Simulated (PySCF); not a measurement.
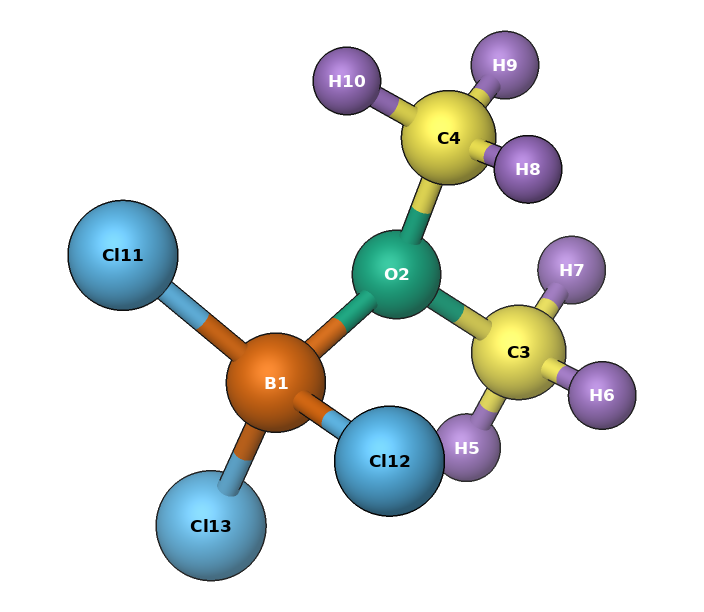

The computed structure is the end point of a PBE0-D3(BJ)/def2-SVP optimisation. No frequency run is at hand to confirm it as a minimum. Properties computed with delta-SCF UKS SCAN, pcX-2 on the ionised atom (unc-x2c-TZVPall on a metal), pcseg-1 elsewhere, spin-free X2C (PySCF 2.14.0).

Give the core-electron binding energies (to vacuum; p and d levels without spin–orbit splitting) of B1 1s, O2 1s, C3 1s, Cl11 1s, Cl11 2p.

```
atom  level  binding energy (eV)
  B1     1s                199.1
  O2     1s                541.4
  C3     1s                293.6
Cl11     1s               2828.2
Cl11     2p                206.2
```

The PySCF run behind this (13 atoms in its input) took 85 s of wall time on one thread of AMD EPYC, with a peak memory of 0.66 GiB. The host was shared, so the time is rough.
